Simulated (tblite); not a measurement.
## Run report: C₃H₁₀BFSi₂, geometry relaxation (part 1 of 3)

The run: geometry relaxation of C₃H₁₀BFSi₂. Method and program: GFN2-xTB geometry optimisation, gas phase (tblite 0.8.0).

It belongs to a series of runs on one base structure; here: H on Si replaced by BH2.

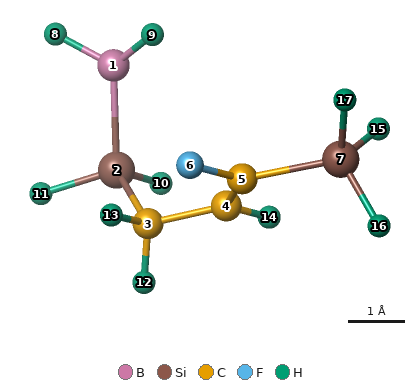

*The structure as given in the input (ball-and-stick view, seen at a tilt; atoms are numbered from 1 in the order of the input).*

Bond lengths as drawn: B–H 1.18 to 1.21 Å, B–Si 1.93 Å, C–C 1.34 to 1.50 Å, C–F 1.35 Å, C–H 1.10 to 1.11 Å, C–Si 1.86 to 1.88 Å and H–Si 1.45 to 1.49 Å.

## Input
```
{"job": {"kind": "relax", "xc": "GFN2-xTB", "basis": "xTB"}, "charge": 0, "multiplicity": 1}
B     -2.110400     1.751100     0.347400
Si    -2.264900    -0.038700    -0.361500
C     -0.872300    -1.161200     0.204000
C      0.451500    -0.704100    -0.332800
C      1.437200    -0.390600     0.516800
F      1.284500    -0.446500     1.856800
Si     3.049800     0.153400    -0.232800
H     -3.033800     2.179300     0.999200
H     -1.081600     2.266200     0.617000
H     -2.389500     0.047600    -1.812500
H     -3.531300    -0.600300     0.144000
H     -1.110900    -2.164900    -0.214400
H     -0.837100    -1.259500     1.311000
H      0.588300    -0.662500    -1.418900
H      2.823500     0.997300    -1.436400
H      3.847100    -0.994200    -0.629900
H      3.742900     1.039700     0.732100
```

The first line tells a small driver script what to run in tblite; the rest is the geometry in Å.

Launch command:
```bash
OMP_NUM_THREADS=1 python <driver script> task.json out
```

## What the program printed
```
step      E/eV     max force
  0    -567.83110    1.701
  1    -567.98918    1.123
  2    -568.08992    0.784
  3    -568.13235    0.612
  4    -568.17332    0.352
  5    -568.18950    0.318
  6    -568.20336    0.293
  7    -568.21595    0.256
  8    -568.22516    0.242
  9    -568.23229    0.182
 10    -568.23840    0.204
 11    -568.24347    0.162
 12    -568.24721    0.132
 13    -568.24988    0.117
 14    -568.25221    0.106
 15    -568.25459    0.114
 16    -568.25672    0.116
 17    -568.25830    0.090
 18    -568.25944    0.094
 19    -568.26038    0.084
 20    -568.26127    0.091
 21    -568.26212    0.081
 22    -568.26281    0.065
 23    -568.26335    0.048
 24    -568.26384    0.062
 25    -568.26439    0.079
 26    -568.26499    0.075
 27    -568.26553    0.062
 28    -568.26595    0.051
 29    -568.26629    0.046
 30    -568.26665    0.056
 31    -568.26708    0.066
 32    -568.26757    0.062
 33    -568.26806    0.059
 34    -568.26853    0.068
 35    -568.26903    0.084
 36    -568.26956    0.083
 37    -568.27011    0.071
 38    -568.27070    0.064
 39    -568.27135    0.076
 40    -568.27211    0.092
 41    -568.27304    0.088
 42    -568.27416    0.098
 43    -568.27546    0.123
 44    -568.27692    0.142
 45    -568.27837    0.143
 46    -568.27963    0.122
 47    -568.28077    0.100
 48    -568.28198    0.108
 49    -568.28349    0.139
 50    -568.28534    0.147
 51    -568.28717    0.122
 52    -568.28744    0.147
 53    -568.29002    0.153
 54    -568.29134    0.118
 55    -568.29324    0.087
 56    -568.29464    0.071
 57    -568.29590    0.079
 58    -568.29684    0.072
 59    -568.29742    0.125
 60    -568.29956    0.109
 61    -568.30133    0.107
 62    -568.30480    0.087
 63    -568.30542    0.130
 64    -568.30671    0.082
 65    -568.30936    0.196
 66    -568.31049    0.141
 67    -568.31182    0.096
 68    -568.31340    0.080
 69    -568.31466    0.086
 70    -568.31596    0.079
 71    -568.31707    0.079
 72    -568.31773    0.147
 73    -568.31881    0.110
 74    -568.31979    0.074
 75    -568.32125    0.090
 76    -568.32218    0.083
 77    -568.32342    0.075
 78    -568.32435    0.076
 79    -568.32514    0.081
 80    -568.32584    0.090
 81    -568.32681    0.091
 82    -568.32792    0.122
 83    -568.32990    0.090
 84    -568.33357    0.127
 85    -568.33613    0.142
 86    -568.34114    0.205
 87    -568.34259    0.323
 88    -568.35205    0.234
 89    -568.36018    0.159
 90    -568.36627    0.156
 91    -568.36984    0.168
 92    -568.37127    0.314
 93    -568.37707    0.161
 94    -568.38261    0.132
 95    -568.38772    0.165
 96    -568.39089    0.118
 97    -568.39223    0.074
 98    -568.39311    0.060
 99    -568.39363    0.053
100    -568.39416    0.045
101    -568.39477    0.056
102    -568.39539    0.045
103    -568.39584    0.039
104    -568.39608    0.030
105    -568.39625    0.029
106    -568.39646    0.034
107    -568.39675    0.051
108    -568.39714    0.066
109    -568.39754    0.054
110    -568.39784    0.032
111    -568.39803    0.030
112    -568.39820    0.037
113    -568.39841    0.043
114    -568.39865    0.036
115    -568.39887    0.030
116    -568.39904    0.032
117    -568.39919    0.037
118    -568.39935    0.032
119    -568.39954    0.035
120    -568.39972    0.030
121    -568.39985    0.031
122    -568.39996    0.026
123    -568.40008    0.025
124    -568.40022    0.030
125    -568.40041    0.039
126    -568.40063    0.056
127    -568.40090    0.056
128    -568.40116    0.036
129    -568.40138    0.031
130    -568.40152    0.026
131    -568.40163    0.026
132    -568.40174    0.031
133    -568.40188    0.030
134    -568.40204    0.033
135    -568.40222    0.036
136    -568.40239    0.035
137    -568.40256    0.035
138    -568.40273    0.029
139    -568.40286    0.025
140    -568.40297    0.020
141    -568.40305    0.024
142    -568.40314    0.021
143    -568.40322    0.019
144    -568.40329    0.018
145    -568.40336    0.022
146    -568.40344    0.023
147    -568.40356    0.028
148    -568.40371    0.035
149    -568.40389    0.036
150    -568.40406    0.036
151    -568.40419    0.030
152    -568.40428    0.026
153    -568.40437    0.021
154    -568.40446    0.024
155    -568.40456    0.025
156    -568.40467    0.025
157    -568.40478    0.026
158    -568.40490    0.029
159    -568.40505    0.036
160    -568.40522    0.040
161    -568.40547    0.050
162    -568.40588    0.071
163    -568.40673    0.116
164    -568.40785    0.159
165    -568.40697    0.199
166    -568.41019    0.132
167    -568.40980    0.066
168    -568.41195    0.041
169    -568.41258    0.098
170    -568.41317    0.079
171    -568.41421    0.056
172    -568.41491    0.059
173    -568.41605    0.103
174    -568.41696    0.086
175    -568.41771    0.096
176    -568.41796    0.199
177    -568.41956    0.045
178    -568.41997    0.054
179    -568.42046    0.062
180    -568.42079    0.057
181    -568.42132    0.046
182    -568.42171    0.045
183    -568.42194    0.037
184    -568.42207    0.045
185    -568.42223    0.042
186    -568.42236    0.024
187    -568.42246    0.021
188    -568.42258    0.026
189    -568.42267    0.028
190    -568.42273    0.028
191    -568.42278    0.025
192    -568.42285    0.021
193    -568.42295    0.031
194    -568.42310    0.033
195    -568.42326    0.024
196    -568.42336    0.016
197    -568.42340    0.013
198    -568.42343    0.014
199    -568.42345    0.014
200    -568.42348    0.012
201    -568.42355    0.012
202    -568.42358    0.011
203    -568.42362    0.013
204    -568.42365    0.013
205    -568.42368    0.015
206    -568.42370    0.015
207    -568.42372    0.009
```

## Trajectory as extended XYZ (Å, eV, eV/Å), 28 of the 208 frames kept, from step=0 to step=207
```
17
Properties=species:S:1:pos:R:3:forces:R:3 step=0 energy=-567.83110
B    -2.1104    1.7511    0.3474   -0.0590   0.5100   1.6220
Si   -2.2649   -0.0387   -0.3615   -0.9480   0.9650  -0.0090
C    -0.8723   -1.1612    0.2040    0.4170  -1.0940  -0.2160
C     0.4515   -0.7041   -0.3328   -0.6950  -0.4810   1.0950
C     1.4372   -0.3906    0.5168   -0.0850   0.1040  -1.4000
F     1.2845   -0.4465    1.8568   -0.1450  -0.0560   0.0890
Si    3.0498    0.1534   -0.2328    0.9000   1.0740   0.0040
H    -3.0338    2.1793    0.9992    0.4800  -0.0670  -0.6930
H    -1.0816    2.2662    0.6170   -0.1890   0.0290  -0.4020
H    -2.3895    0.0476   -1.8125    0.0630  -0.3670  -0.4060
H    -3.5313   -0.6003    0.1440    0.0030  -0.3400  -0.1180
H    -1.1109   -2.1649   -0.2144    0.2620   0.3880   0.3040
H    -0.8371   -1.2595    1.3110    0.0090   0.0900  -0.7320
H     0.5883   -0.6625   -1.4189    0.0230   0.0260   0.7270
H     2.8235    0.9973   -1.4364   -0.0950  -0.2910   0.2560
H     3.8471   -0.9942   -0.6299    0.1290  -0.1820   0.0180
H     3.7429    1.0397    0.7321   -0.0710  -0.3090  -0.1390
17
Properties=species:S:1:pos:R:3:forces:R:3 step=8 energy=-568.22516
B    -2.0880    1.7517    0.5137   -0.0320   0.0620  -0.1420
Si   -2.3181    0.0043   -0.3514   -0.0110   0.1510   0.1890
C    -0.9084   -1.1979    0.1790    0.0520  -0.0220   0.0300
C     0.4109   -0.7361   -0.3041    0.0620  -0.0060   0.0610
C     1.4436   -0.3635    0.4501   -0.0470  -0.0030  -0.1440
F     1.3261   -0.4253    1.8134   -0.0060   0.0370  -0.0360
Si    3.1078    0.2044   -0.2326    0.0330   0.0850  -0.0420
H    -3.0383    2.2656    0.9793    0.2200   0.0310   0.0160
H    -1.0578    2.3193    0.5723   -0.2030  -0.1000   0.0140
H    -2.3735   -0.0167   -1.8298    0.0340  -0.0050   0.0790
H    -3.5466   -0.6803    0.1008   -0.0230  -0.0940  -0.0980
H    -1.1160   -2.1928   -0.2157   -0.0240   0.0130  -0.0400
H    -0.8835   -1.2703    1.2676   -0.0410  -0.0570  -0.0140
H     0.5622   -0.6775   -1.3738   -0.0730  -0.0330   0.0380
H     2.8080    0.9857   -1.4435    0.0610  -0.0470   0.0970
H     3.8780   -0.9899   -0.6078    0.0350   0.1030   0.0740
H     3.7865    1.0312    0.7715   -0.0360  -0.1160  -0.0820
17
Properties=species:S:1:pos:R:3:forces:R:3 step=15 energy=-568.25459
B    -2.1025    1.7669    0.5027    0.0170   0.0390   0.0780
Si   -2.3332    0.0048   -0.3148    0.0020   0.0550   0.0670
C    -0.9187   -1.2048    0.1880    0.0670  -0.0560   0.0450
C     0.3991   -0.7471   -0.3027   -0.0100   0.0640  -0.0130
C     1.4419   -0.3535    0.4239   -0.0620  -0.0400  -0.0230
F     1.3382   -0.3986    1.7878   -0.0180   0.0280   0.0980
Si    3.1131    0.2130   -0.2397    0.0140   0.0470  -0.0130
H    -3.0023    2.3239    1.0043   -0.0040  -0.0200  -0.0200
H    -1.0692    2.3163    0.5583   -0.0060  -0.0560  -0.0740
H    -2.3507   -0.0233   -1.7870    0.0280   0.0440  -0.1010
H    -3.5560   -0.7331    0.0529   -0.0520  -0.0250   0.0240
H    -1.1339   -2.1861   -0.2376   -0.0370   0.0180  -0.0010
H    -0.9002   -1.3074    1.2726    0.0350  -0.0460   0.0280
H     0.5251   -0.6986   -1.3733   -0.0160  -0.0290  -0.0770
H     2.8276    0.9933   -1.4465    0.0490   0.0070   0.0050
H     3.9163   -0.9624   -0.5775    0.0420  -0.0300  -0.0110
H     3.7984    1.0086    0.7777   -0.0500   0.0010  -0.0120
17
Properties=species:S:1:pos:R:3:forces:R:3 step=23 energy=-568.26335
B    -2.1050    1.7628    0.5200    0.0120   0.0320  -0.0190
Si   -2.3407    0.0028   -0.2930    0.0170   0.0040   0.0420
C    -0.9205   -1.2103    0.1997    0.0080  -0.0460  -0.0010
C     0.3891   -0.7465   -0.3076   -0.0110  -0.0300  -0.0070
C     1.4349   -0.3502    0.4138   -0.0390  -0.0060  -0.0280
F     1.3269   -0.3752    1.7807   -0.0050   0.0110   0.0100
Si    3.1126    0.2108   -0.2429    0.0110   0.0360   0.0020
H    -2.9946    2.3421    1.0126    0.0180  -0.0210   0.0160
H    -1.0645    2.2983    0.5157   -0.0010   0.0070  -0.0030
H    -2.3243    0.0070   -1.7720    0.0050   0.0200  -0.0030
H    -3.5665   -0.7476    0.0437   -0.0200  -0.0030   0.0080
H    -1.1544   -2.1780   -0.2445    0.0140  -0.0280  -0.0130
H    -0.8799   -1.3446    1.2807   -0.0150   0.0320   0.0000
H     0.5031   -0.7177   -1.3815    0.0200   0.0020  -0.0140
H     2.8634    1.0006   -1.4494    0.0020   0.0010  -0.0270
H     3.9387   -0.9530   -0.5694   -0.0010  -0.0360  -0.0020
H     3.7749    1.0109    0.7824   -0.0140   0.0260   0.0380
17
Properties=species:S:1:pos:R:3:forces:R:3 step=31 energy=-568.26708
B    -2.0941    1.7637    0.5244    0.0100  -0.0050   0.0110
Si   -2.3385   -0.0018   -0.2750    0.0380  -0.0040   0.0100
C    -0.9203   -1.2296    0.1954    0.0050   0.0080   0.0020
C     0.3870   -0.7606   -0.3188   -0.0300  -0.0220  -0.0030
C     1.4273   -0.3444    0.3996   -0.0620  -0.0140  -0.0190
F     1.3130   -0.3551    1.7668   -0.0020   0.0080   0.0160
Si    3.1109    0.2199   -0.2414   -0.0290   0.0190   0.0030
H    -2.9787    2.3388    1.0307    0.0320  -0.0040   0.0130
H    -1.0570    2.3053    0.4874   -0.0180   0.0110   0.0030
H    -2.3098    0.0389   -1.7527   -0.0200  -0.0130  -0.0310
H    -3.5739   -0.7458    0.0472    0.0210   0.0090   0.0000
H    -1.1564   -2.2006   -0.2446    0.0190   0.0460   0.0130
H    -0.8767   -1.3531    1.2783    0.0110  -0.0130  -0.0300
H     0.5020   -0.7355   -1.3931    0.0060  -0.0230   0.0020
H     2.8869    0.9983   -1.4603   -0.0070   0.0110  -0.0100
H     3.9309   -0.9517   -0.5566    0.0220  -0.0190   0.0190
H     3.7404    1.0254    0.8018    0.0030   0.0070   0.0010
17
Properties=species:S:1:pos:R:3:forces:R:3 step=38 energy=-568.27070
B    -2.0680    1.7627    0.5371    0.0010   0.0240  -0.0110
Si   -2.3234    0.0033   -0.2692    0.0000  -0.0490  -0.0180
C    -0.9219   -1.2472    0.1894    0.0350  -0.0090  -0.0190
C     0.3802   -0.7826   -0.3365    0.0140   0.0010   0.0110
C     1.4067   -0.3367    0.3823    0.0180  -0.0040  -0.0140
F     1.2825   -0.3262    1.7496   -0.0250   0.0230  -0.0050
Si    3.0940    0.2328   -0.2412    0.0260   0.0110   0.0120
H    -2.9383    2.3290    1.0735   -0.0230  -0.0140   0.0410
H    -1.0500    2.3314    0.4600    0.0520  -0.0040  -0.0070
H    -2.3145    0.0563   -1.7496    0.0030  -0.0180   0.0140
H    -3.5604   -0.7358    0.0532   -0.0100   0.0070   0.0090
H    -1.1570   -2.2177   -0.2491   -0.0560   0.0310   0.0000
H    -0.8630   -1.3727    1.2716   -0.0270   0.0050  -0.0380
H     0.5029   -0.7842   -1.4104   -0.0050  -0.0050   0.0200
H     2.9022    1.0013   -1.4745   -0.0120  -0.0230   0.0340
H     3.9241   -0.9446   -0.5130    0.0110   0.0090  -0.0030
H     3.6969    1.0428    0.8159   -0.0030   0.0140  -0.0270
17
Properties=species:S:1:pos:R:3:forces:R:3 step=46 energy=-568.27963
B    -1.9959    1.7676    0.5588   -0.0050  -0.0390   0.0080
Si   -2.2926    0.0222   -0.2621   -0.0780  -0.0520  -0.0780
C    -0.9258   -1.2782    0.1550   -0.0180  -0.0200   0.0200
C     0.3831   -0.8477   -0.3764   -0.0380   0.0570   0.0130
C     1.3708   -0.3228    0.3448    0.0200  -0.0150   0.0070
F     1.1795   -0.2181    1.7026   -0.0150   0.0030  -0.0090
Si    3.0748    0.2555   -0.2208    0.0050   0.0110  -0.0040
H    -2.8249    2.2666    1.2161    0.0370   0.0270   0.0230
H    -1.0087    2.3713    0.3907    0.0040   0.0070   0.0010
H    -2.3256    0.0562   -1.7430    0.0160   0.0170   0.0220
H    -3.5348   -0.6998    0.0854   -0.0130   0.0280   0.0180
H    -1.2233   -2.2291   -0.2833    0.0320  -0.0160  -0.0590
H    -0.8628   -1.4158    1.2332   -0.0210   0.0150   0.0430
H     0.5201   -0.9117   -1.4460    0.0670  -0.0170   0.0280
H     2.9132    0.9859   -1.4802    0.0070  -0.0300  -0.0060
H     3.9369   -0.9164   -0.4119    0.0000   0.0450  -0.0030
H     3.6090    1.1265    0.8260   -0.0020  -0.0190  -0.0260
```

The GFN2-xTB geometry optimisation behind this (17 atoms in its input) needed 2.7 s on one thread of Arm Neoverse N1, with a peak memory of 0.18 GiB. The host was shared with other jobs.
